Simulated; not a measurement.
# Zn3SbN3 (Cm): the gap up the ladder of methods

What gap does each level of theory give for Zn3SbN3 (Cm), and in what time?

Calculated with an electronic-structure code; density functionals, hybrids and G0W0, plane waves, PAW.

## Step 1: Starting point

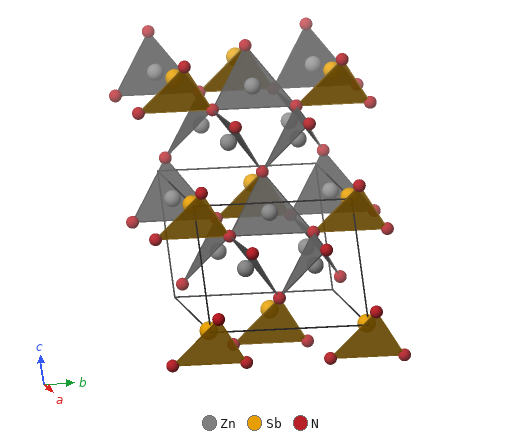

Start, viewed slightly off an axis; zinc grey, antimony orange, nitrogen red. 1×1×2 cells are drawn. This picture shows the conventional cell, with its axes. Some periodic images of atoms are drawn too.

The cell and positions are those that the Materials Project relaxed with its own functionals (PBE, PBE+U or r2SCAN), kept fixed. At the settings of the band run the largest force is still 0.32 eV/Å. Spin-orbit coupling is left out unless a step names it.

The logs state that the PAW files were generated under PBE.

## Step 2: LDA on the 6×6×6 mesh

This step: DFT, LDA, plane waves, PAW; PAW set soft_1.

input.yaml reads:

```yaml
crystal:
  lattice:
    - [3.3938895471, -3.283248115, 0.0]
    - [3.3938895471, 3.283248115, 0.0]
    - [-3.2155964401, 0.0, 4.5561292986]
  atoms:
    - { symbol: Zn, position: [0.64265811, 0.64265811, 0.11808447] }
    - { symbol: Zn, position: [0.75601403, 0.31486041, 0.51982585] }
    - { symbol: Zn, position: [0.31486041, 0.75601403, 0.51982585] }
    - { symbol: Sb, position: [0.06050886, 0.06050886, 0.00241463] }
    - { symbol: "N", position: [0.41103526, 0.94206134, 0.29988336] }
    - { symbol: "N", position: [0.94206134, 0.41103526, 0.29988336] }
    - { symbol: "N", position: [0.698722, 0.698722, 0.81219049] }
kpoints:
  mp_grid: { grid: [6, 6, 6] }
  band_path:
    path:
      - [0.0, 0.0, 0.0]
      - [0.0, 0.0, -0.5]
      - [-0.35449978, 0.35449978, -0.5]
      - [0.35449978, 0.64550022, -0.5]
      - [0.5, 0.5, -0.5]
      - [-0.5, 0.5, 0.0]
      - [0.0, 0.5, -0.5]
      - [0.0, 0.5, 0.0]
      - [-0.25, 0.25, 0.0]
      - [0.0, 0.0, -0.3]
    npoints: 1
hamiltonian:
  xc: lda
  pseudopotentials: { kind: paw, paw: { folder: soft_1 }, xc_functional: pbe }
scf:
  occupations: { method: fixed }
  n_extra_bands: 6
output:
  eigenvalues: true
  forces: true
  stress: true
```

Run with:

```
dft run input.yaml --threads 2 --pin off --max-ram 92160MiB --backend cuda --events-out ev --progress --plain --runs-dir out --devices 1 --max-vram 13GiB
```

Numbers of over 12 decimals in the logs are rounded to 6 here.

What it wrote:

```text
scf.n_extra_bands = 6 over 33 filled bands (N_el = 66.0): the run solves 39 bands
GPUs: using 1 of 1 available (devices: 1).
Engine: dft, x86_64-unknown-linux-gnu
Pseudopotentials: kind: paw
Pseudopotential: Zn, paw, valence charge 12, recommended cutoff 420 eV (normal), soft_1/Zn.paw
Pseudopotential: Sb, paw, valence charge 15, recommended cutoff 420 eV (normal), soft_1/Sb.paw
Pseudopotential: N, paw, valence charge 5, recommended cutoff 420 eV (normal), soft_1/N.paw
Functional definition: SPW92
  exchange = slater_x
  correlation = pw_c
device memory: the entry about to start is reckoned to put 3.1 GiB on a device that reports 53.9 GiB free (of which the cap on the GPU budget leaves the run 13.0 GiB)
GPU FFT provider: cuFFT
GPU libraries: cuBLAS 13.8.2, cuFFT 12.4.0, cuSOLVER 12.3.4
Crystal: 7 atoms, lattice volume = 101.538 Å³
Basis set: ecut = 420 eV, 1987 PW (Γ)
Bands: 39, of which v1, the nominal top of the filled ones, is band 33 counted from 1 (32 counted from 0)
Symmetry: 2 space group operations
Space group: Cm (ITA 8), of the structure as read, at distance tolerance 4.7e-5 Å
k-points: 68 of 216 (time reversal used)
Non-local potential: Zn, projectors of the file, l = 0: 2, l = 1: 2, l = 2: 3, l = 3: 1
Non-local potential: Sb, projectors of the file, l = 0: 2, l = 1: 2, l = 2: 2, l = 3: 1
Non-local potential: N, projectors of the file, l = 0: 2, l = 1: 2, l = 2: 1
PAW form: soft (Blöchl's): semilocal exchange-correlation on the pseudo side does not see the compensation charge
PAW frozen core: Zn, regenerated for the run's functional, and the local potential with it (the file was generated under x = pbe(κ = 0.804, μ = 0.219515), c = pbe(β = 0.066725))
PAW frozen core: Sb, regenerated for the run's functional, and the local potential with it (the file was generated under x = pbe(κ = 0.804, μ = 0.219515), c = pbe(β = 0.066725))
PAW frozen core: N, regenerated for the run's functional, and the local potential with it (the file was generated under x = pbe(κ = 0.804, μ = 0.219515), c = pbe(β = 0.066725))
PAW one-centre angular grid: Zn, 590 points (default); XC on 64 Gauss nodes
PAW one-centre angular grid: Sb, 590 points (default); XC on 64 Gauss nodes
PAW one-centre angular grid: N, 110 points (default); XC on 64 Gauss nodes
Initial density: superposition of atomic densities (chi_scale 0.1, normalization cell, long waves kept (reshape's long-wave potential 0.03 eV rms))
Initial wavefunctions: pseudopotential atomic-orbital guess
GPU buffer pool allocated for 40960 grid points (all kernels)
GPU transforms: local potential and band sums: pruned to the plane-wave sphere, on 32×32×40
Functional: x = slater, c = lda
SCF iter   1: F=—  HF=-17197.538508 eV  |F-HF|=—  |Δ(HF+E_count)|=         —  Δρ=6.84e-2  dr2=5.97e0  ethr=3.10e-3  ⟨swp⟩=5.0  Hψ=10532  notcnv=0  defer=264
preconditioner: auto → Resta (q_TF=auto, 2.539 Å⁻¹)  ε∞=5.5  [insulator: Δε(μ)=2.051 eV  Ē_g=14.082 eV  n_scr=30 (ndim 8)  ℏωp=29.9 eV  f_vac=0.006  ε∞_Penn≈5.5]
SCF iter   2: F=—  HF=-17196.091109 eV  |F-HF|=—  |Δ(HF+E_count)|=    1.45e0  Δρ=2.77e-2  dr2=5.04e-1  ethr=3.10e-3  ⟨swp⟩=3.0  Hψ=5568  notcnv=0  defer=266
SCF iter   3: F=—  HF=-17195.950000 eV  |F-HF|=—  |Δ(HF+E_count)|=   1.41e-1  Δρ=1.40e-2  dr2=1.71e-1  ethr=7.64e-4  ⟨swp⟩=3.0  Hψ=4767  notcnv=0  defer=267
SCF iter   4: F=—  HF=-17195.919548 eV  |F-HF|=—  |Δ(HF+E_count)|=   3.05e-2  Δρ=8.19e-3  dr2=3.68e-2  ethr=2.59e-4  ⟨swp⟩=2.4  Hψ=4314  notcnv=0  defer=266
SCF iter   5: F=—  HF=-17195.909732 eV  |F-HF|=—  |Δ(HF+E_count)|=   9.82e-3  Δρ=1.79e-3  dr2=2.47e-3  ethr=5.57e-5  ⟨swp⟩=2.0  Hψ=5031  notcnv=0  defer=244
SCF iter   6: F=—  HF=-17195.909648 eV  |F-HF|=—  |Δ(HF+E_count)|=   8.43e-5  Δρ=3.07e-4  dr2=1.07e-4  ethr=3.74e-6  ⟨swp⟩=2.0  Hψ=4394  notcnv=0  defer=272
SCF iter   7: F=—  HF=-17195.909627 eV  |F-HF|=—  |Δ(HF+E_count)|=   2.09e-5  Δρ=2.55e-4  dr2=6.00e-5  ethr=1.62e-7  ⟨swp⟩=2.0  Hψ=4442  notcnv=0  defer=217
SCF iter   8: F=—  HF=-17195.909858 eV  |F-HF|=—  |Δ(HF+E_count)|=   2.31e-4  Δρ=1.89e-4  dr2=3.68e-5  ethr=9.09e-8  ⟨swp⟩=2.0  Hψ=4464  notcnv=0  defer=136
SCF iter   9: F=—  HF=-17195.909850 eV  |F-HF|=—  |Δ(HF+E_count)|=   7.85e-6  Δρ=3.72e-5  dr2=1.39e-6  ethr=5.57e-8  ⟨swp⟩=2.1  Hψ=4114  notcnv=0  defer=135
SCF iter  10: F=—  HF=-17195.909851 eV  |F-HF|=—  |Δ(HF+E_count)|=   9.06e-8  Δρ=2.50e-5  dr2=4.04e-7  ethr=2.11e-9  ⟨swp⟩=2.0  Hψ=4781  notcnv=0  defer=135
SCF iter  11: F=-17195.909850 eV  HF=-17195.909850 eV  |F-HF|=3.03e-8  |Δ(HF+E_count)|=   9.63e-8  Δρ=7.66e-6  dr2=6.01e-8  ethr=1.52e-10  ⟨swp⟩=10.7  Hψ=15160  notcnv=0
SCF 1 converged in 11 iterations: F = -17195.909850 eV  dr2 = 6.01e-8
[...]
device memory: the entry about to start is reckoned to put 1.1 GiB on a device that reports 49.9 GiB free (of which the cap on the GPU budget leaves the run 13.0 GiB)
NSCF: frozen V_eff on 10 k-points
SCF converged after 11 iterations
Free energy (F): -17195.909850 eV
Harris-Foulkes:  -17195.909850 eV  (|F-HF|=3.03e-8)
Internal energy: -17195.909850 eV  (E = F + TS)
E sigma→0 (E₀):  -17195.909850 eV
Fermi energy:    8.108687 eV
--- Per-component energies (eV) ---
  E_band       = -71.669889
  E_kinetic    = 987.859013
  E_local      = -8058.534558  (includes V_loc(G=0)·N_el)
  E_nonlocal   = 2971.612004
  E_hartree    = 3092.231358
  E_xc         = -505.824518
  E_vxc        = -467.837920  (∫ρ·V_xc dr)
  E_paw        = -10226.696629  (= ΣΔE_a)
  E_vpaw       = -1689.235850  (= ΣTr[D̂ρ^β])
  E_aug_tail   = 0.001865  (compensation charges beyond the density's cutoff)
  E_ewald      = -5462.028759
  E_core_change = 5.470373  (= ΣΔE_core)
  E_smearing   = -0.000000  (= −TS)
  E_closure    = -0.000000  (closes the sum)
  Σ components = -17195.909850   (vs F -17195.909850, Δ=0.00e0)
--- Forces (eV/Å), atoms counted from 1 ---
  atom   1  Zn     0.13184453     0.00000000     0.09149726
  atom   2  Zn     0.03088507     0.17392130    -0.12607999
  atom   3  Zn     0.03088507    -0.17392130    -0.12607999
  atom   4  Sb    -0.07511988     0.00000000     0.06816777
  atom   5  N      0.03465931    -0.22480902     0.09807046
  atom   6  N      0.03465931     0.22480902     0.09807046
  atom   7  N     -0.18776683     0.00000000    -0.10366054
  max |Σ_I F_I| component: 4.66e-5 eV/Å
--- Stress (GPa, compression-positive) ---
       -5.554886       0.000000       0.513576
        0.000000      -5.393275       0.000000
        0.513576       0.000000      -5.274655
  P = ⅓ Tr σ = -5.4076 GPa (-54.076 kbar)
--- Band table (eV; the first three rows and the last of 68) ---
  k-point 0: bands = [... 29 lower, 5.5365, 6.8752, 7.2350, 7.5695, 10.4488, 11.3783, 12.1694, 12.5147, ... 2 higher]
  k-point 1: bands = [... 29 lower, 5.8102, 6.9492, 7.2356, 7.7685, 9.8800, 11.7518, 11.8439, 12.5085, ... 2 higher]
  k-point 2: bands = [... 29 lower, 6.2994, 6.8885, 7.1489, 8.0327, 9.5528, 11.1564, 11.5795, 12.7996, ... 2 higher]
  k-point 67: bands = [... 29 lower, 6.8618, 7.0200, 7.5657, 8.0181, 11.3061, 12.1428, 12.7213, 12.8858, ... 2 higher]
```

It took 8.9 s on 1 × NVIDIA H100 80GB HBM3 (shared by 6 runs) with 2 threads of AMD EPYC 7R13 (Zen 3), shared host; peak memory 0.96 GiB; 9.4 s of CPU time.

In the SCF lines HF is the Harris–Foulkes energy and dr2 the Hartree energy of the density residual, in eV; the loop may stop once dr2 is under the threshold and the program's other checks hold. Hψ counts applications of the Hamiltonian.

Numbers from this step:

- pressure: -5.408 GPa
- gap: 1.361 eV
- valence top at: k = (-0.250, 0.250, 0.000)
- conduction bottom at: k = (0.000, 0.000, -0.300)
- least direct gap: 1.503 eV

Over mesh and listed points the gap is 1.361 eV, from k = (-0.250, 0.250, 0.000) to k = (0.000, 0.000, -0.300). The least direct gap found is 1.503 eV, at k = (0.000, 0.000, -0.300). On the 6×6×6 mesh alone the same run gives 1.444 eV, so that mesh misses an edge of LDA: 1.444 − 1.361 = +0.083 eV. The pressure in this cell is -5 GPa; the cell is kept.

## Step 3: PBEsol on the 6×6×6 mesh

This step: DFT, PBEsol, plane waves, PAW; PAW set soft_1.

input.yaml, as its differences from that of step 2:

```diff
@@ -29,3 +29,3 @@
 hamiltonian:
-  xc: lda
+  xc: pbesol
   pseudopotentials: { kind: paw, paw: { folder: soft_1 }, xc_functional: pbe }
```

What it wrote:

```text
[...]
GPUs: using 1 of 1 available (devices: 1).
[...]
GPU FFT provider: cuFFT
GPU libraries: cuBLAS 13.8.2, cuFFT 12.4.0, cuSOLVER 12.3.4
Crystal: 7 atoms, lattice volume = 101.538 Å³
Basis set: ecut = 420 eV, 1987 PW (Γ), exchange–correlation on 64×64×80 points (8 copies of the dense FFT grid, shifted against one another)
Bands: 39, of which v1, the nominal top of the filled ones, is band 33 counted from 1 (32 counted from 0)
Symmetry: 2 space group operations
[...]
k-points: 68 of 216 (time reversal used)
[...]
GPU buffer pool allocated for 40960 grid points (all kernels)
[...]
SCF iter   1: F=—  HF=-17387.440108 eV  |F-HF|=—  |Δ(HF+E_count)|=         —  Δρ=6.83e-2  dr2=5.86e0  ethr=3.10e-3  ⟨swp⟩=4.9  Hψ=10602  notcnv=0  defer=264
[...]
atom   2  Zn     0.01388143     0.03550032    -0.04473235
  atom   3  Zn     0.01388143    -0.03550032    -0.04473235
  atom   4  Sb     0.09648966     0.00000000    -0.06056192
  atom   5  N     -0.00108130    -0.13105479     0.08842408
  atom   6  N     -0.00108130     0.13105479     0.08842408
  atom   7  N     -0.14910310     0.00000000    -0.06885456
  max |Σ_I F_I| component: 3.79e-5 eV/Å
--- Stress (GPa, compression-positive) ---
       -1.429784       0.000000       0.202626
        0.000000      -1.533855       0.000000
        0.202626       0.000000      -1.476535
  P = ⅓ Tr σ = -1.4801 GPa (-14.801 kbar)
--- Band table (eV; the first three rows and the last of 68) ---
  k-point 0: bands = [... 29 lower, 5.7620, 7.1092, 7.4728, 7.8051, 10.6491, 11.6103, 12.4139, 12.7737, ... 2 higher]
  k-point 1: bands = [... 29 lower, 6.0387, 7.1859, 7.4728, 8.0023, 10.0816, 11.9813, 12.0787, 12.7644, ... 2 higher]
  k-point 2: bands = [... 29 lower, 6.5296, 7.1248, 7.3843, 8.2688, 9.7549, 11.3731, 11.8135, 13.0468, ... 2 higher]
  k-point 67: bands = [... 29 lower, 7.0986, 7.2524, 7.8050, 8.2519, 11.5561, 12.3693, 12.9554, 13.1427, ... 2 higher]
[key lines of the parts left out:]
SCF converged after 12 iterations
Free energy (F): -17385.938448 eV
Fermi energy:    8.343459 eV
```

Elapsed: 9.9 s, on 1 × NVIDIA H100 80GB HBM3 (shared by 6 runs) with 2 threads; peak memory 0.97 GiB.

Numbers from this step:

* pressure: -1.480 GPa
* gap: 1.324 eV
* valence top at: k = (-0.250, 0.250, 0.000)
* conduction bottom at: k = (0.000, 0.000, -0.300)
* least direct gap: 1.467 eV

Over mesh and listed points the gap is 1.324 eV, from k = (-0.250, 0.250, 0.000) to k = (0.000, 0.000, -0.300). The least direct gap found is 1.467 eV, at k = (0.000, 0.000, -0.300). On the 6×6×6 mesh alone the same run gives 1.411 eV, so that mesh misses an edge of PBEsol: 1.411 − 1.324 = +0.087 eV. PBEsol against LDA: 1.324 − 1.361 = −0.037 eV, with the same mesh, files and cutoff, and both edges at the same k points.

## Step 4: PBE on the 6×6×6 mesh

Levels along a band path and on the mesh show where this functional puts the band edges.

This step: DFT, PBE, plane waves, PAW; PAW set soft_1.

input.yaml reads:

```yaml
crystal:
  lattice:
    - [3.3938895471, -3.283248115, 0.0]
    - [3.3938895471, 3.283248115, 0.0]
    - [-3.2155964401, 0.0, 4.5561292986]
  atoms:
    - { symbol: Zn, position: [0.64265811, 0.64265811, 0.11808447] }
    - { symbol: Zn, position: [0.75601403, 0.31486041, 0.51982585] }
    - { symbol: Zn, position: [0.31486041, 0.75601403, 0.51982585] }
    - { symbol: Sb, position: [0.06050886, 0.06050886, 0.00241463] }
    - { symbol: "N", position: [0.41103526, 0.94206134, 0.29988336] }
    - { symbol: "N", position: [0.94206134, 0.41103526, 0.29988336] }
    - { symbol: "N", position: [0.698722, 0.698722, 0.81219049] }
kpoints:
  mp_grid: { grid: [6, 6, 6] }
  band_path:
    path:
      - [[0.0, 0.0, 0.0], [0.0, 0.0, -0.5], [-0.35449978, 0.35449978, -0.5]]
      - [[0.35449978, 0.64550022, -0.5], [0.5, 0.5, -0.5], [0.0, 0.0, 0.0], [-0.5, 0.5, 0.0]]
      - [[0.0, 0.5, -0.5], [0.0, 0.0, 0.0], [0.0, 0.5, 0.0]]
    npoints: 10
hamiltonian:
  xc: pbe
  pseudopotentials: { kind: paw, paw: { folder: soft_1 } }
scf:
  occupations: { method: fermi_dirac, width: 0.02 }
  n_extra_bands: 6
output:
  eigenvalues: true
  forces: true
  stress: true
  write_density: true
  write_potential: true
  elf: true
  volumetric_format: npy
```

What it wrote:

```text
[...]
GPUs: using 1 of 1 available (devices: 1).
[...]
GPU FFT provider: cuFFT
GPU libraries: cuBLAS 13.8.2, cuFFT 12.4.0, cuSOLVER 12.3.4
Crystal: 7 atoms, lattice volume = 101.538 Å³
Basis set: ecut = 420 eV, 1987 PW (Γ), exchange–correlation on 64×64×80 points (8 copies of the dense FFT grid, shifted against one another)
[...]
k-point 0: bands = [... 29 lower, 5.9502, 7.2888, 7.6404, 7.9770, 10.8624, 11.8000, 12.5907, 12.9970, ... 2 higher]
  k-point 1: bands = [... 29 lower, 6.2224, 7.3585, 7.6395, 8.1707, 10.2846, 12.1852, 12.2636, 12.9919, ... 2 higher]
  k-point 2: bands = [... 29 lower, 6.7059, 7.2932, 7.5506, 8.4261, 9.9590, 11.5733, 12.0199, 13.2719, ... 2 higher]
  k-point 67: bands = [... 29 lower, 7.2658, 7.4229, 7.9655, 8.4078, 11.7636, 12.5637, 13.1681, 13.3224, ... 2 higher]
[key lines of the parts left out:]
SCF converged after 11 iterations
Free energy (F): -17592.769138 eV
Fermi energy:    9.239373 eV
P = ⅓ Tr σ = 3.5188 GPa (35.188 kbar)
```

Wall time 7.9 s (1 × NVIDIA H100 80GB HBM3 (shared by 6 runs) with 2 threads); peak memory 1 GiB; 8 s of CPU time.

Numbers from this step:

```yaml
pressure: 3.519 GPa
gap: 1.373 eV
valence_top_at: k = (-0.250, 0.250, 0.000)
conduction_bottom_at: k = (0.000, 0.000, -0.300)
least_direct_gap: 1.513 eV
```

Over mesh and path the gap is 1.373 eV, from k = (-0.250, 0.250, 0.000) to k = (0.000, 0.000, -0.300). The least direct gap found is 1.513 eV, at k = (0.000, 0.000, -0.300). On the 6×6×6 mesh alone the same run gives 1.461 eV, so that mesh misses an edge of PBE: 1.461 − 1.373 = +0.088 eV. PBE against PBEsol: 1.373 − 1.324 = +0.049 eV, with the same mesh, files and cutoff, and both edges at the same k points.

## Step 5: PBE+SOC on the 6×6×6 mesh

This run has two-component orbitals with spin-orbit coupling.

This step: DFT, PBE with spin-orbit coupling, plane waves, PAW; PAW set soft_1.

input.yaml reads:

```yaml
crystal:
  lattice:
    - [3.3938895471, -3.283248115, 0.0]
    - [3.3938895471, 3.283248115, 0.0]
    - [-3.2155964401, 0.0, 4.5561292986]
  atoms:
    - { symbol: Zn, position: [0.64265811, 0.64265811, 0.11808447] }
    - { symbol: Zn, position: [0.75601403, 0.31486041, 0.51982585] }
    - { symbol: Zn, position: [0.31486041, 0.75601403, 0.51982585] }
    - { symbol: Sb, position: [0.06050886, 0.06050886, 0.00241463] }
    - { symbol: "N", position: [0.41103526, 0.94206134, 0.29988336] }
    - { symbol: "N", position: [0.94206134, 0.41103526, 0.29988336] }
    - { symbol: "N", position: [0.698722, 0.698722, 0.81219049] }
kpoints:
  mp_grid: { grid: [6, 6, 6] }
  band_path:
    path:
      - [0.0, 0.0, 0.0]
      - [0.0, 0.0, -0.5]
      - [-0.35449978, 0.35449978, -0.5]
      - [0.35449978, 0.64550022, -0.5]
      - [0.5, 0.5, -0.5]
      - [-0.5, 0.5, 0.0]
      - [0.0, 0.5, -0.5]
      - [0.0, 0.5, 0.0]
      - [-0.25, 0.25, 0.0]
      - [0.0, 0.0, -0.3]
    npoints: 1
hamiltonian:
  xc: pbe
  pseudopotentials: { kind: paw_fr, paw: { folder: soft_1 } }
scf:
  occupations: { method: fixed }
  n_extra_bands: 12
magnetization:
  noncollinear: true
  spin_orbit: true
output:
  eigenvalues: true
  forces: true
  stress: true
```

What it wrote:

```text
[...]
GPUs: using 1 of 1 available (devices: 1).
[...]
non-collinear run that drives no moment, with spin-orbit: no starting moment large enough to seed its density (crystal.atoms[].spin), no starting occupations that ask for one, no magnetisation constraint and no magnetic field, so the semilocal B_xc is pinned to zero
[...]
k-point 1: bands = [... 62 lower, 7.6372, 7.6391, 8.1620, 8.1751, 10.2416, 10.3185, 12.1097, 12.2003, ... 8 higher]
  k-point 2: bands = [... 62 lower, 7.5476, 7.5513, 8.4142, 8.4305, 9.9399, 9.9725, 11.5542, 11.5634, ... 8 higher]
  k-point 67: bands = [... 62 lower, 7.9625, 7.9625, 8.4051, 8.4051, 11.7590, 11.7590, 12.5543, 12.5543, ... 8 higher]
[key lines of the parts left out:]
SCF converged after 12 iterations
Magnetization: |M| = 0.0000 μB,  M = (+0.0000, +0.0000, +0.0000) μB
Free energy (F): -17595.362788 eV
Fermi energy:    8.513449 eV
P = ⅓ Tr σ = 3.5010 GPa (35.010 kbar)
```

Run time: 20 s. Hardware: 1 × NVIDIA H100 80GB HBM3 (shared by 6 runs) with 2 threads; peak memory 1 GiB.

This step gave:

```yaml
pressure: 3.501 GPa
gap: 1.328 eV
valence_top_at: k = (-0.250, 0.250, 0.000)
conduction_bottom_at: k = (0.000, 0.000, -0.300)
least_direct_gap: 1.484 eV
```

Over mesh and listed points the gap is 1.328 eV, from k = (-0.250, 0.250, 0.000) to k = (0.000, 0.000, -0.300). The least direct gap found is 1.484 eV, at k = (0.000, 0.000, -0.300). On the 6×6×6 mesh alone the same run gives 1.426 eV, so that mesh misses an edge of PBE+SOC: 1.426 − 1.328 = +0.098 eV. PBE+SOC against PBE: 1.328 − 1.373 = −0.045 eV, with the same mesh, set of files (read in its fully relativistic form for the spin-orbit run) and cutoff, and both edges at the same k points. The spin-orbit run sees mesh and listed points alone, so its gap is an upper bound: the coupling can move an edge off these points, the more so as this crystal has no centre of inversion, and the change over the zone, its sign included where it is small, is not known.

[end of part 1 of 3]

[Paths, hosts, dates, memory and timing lines, banners, echoed tables and standing remarks are left out of the program output.]

[Logs are printed without paths, hosts, clocks, repeated set-up lines and the standing remarks that a program may print on its own settings, such as how far it seeks lower states.]

[Runs of the session that timed out or met a known fault of the program may be left out.]

[Cells called generated may have been cut or substituted from an entry of the Crystallography Open Database or the Materials Project.]

[Hosts, paths, dates, database ids (printed as entryN), source tags and the programs' standing remarks are cut or masked in the printed files.]

[Where an RPA ε∞ is given, it is that of the G0W0 mesh and is not shown converged in it. Names of k-points follow the symmetry that the program found, which can be lower than the space group named. Band edges on a path are those of the sampled points; other points can move an edge, and change direct to indirect where valleys lie close.]

[Hybrid gaps are those of their k-mesh and are not shown converged in it.]
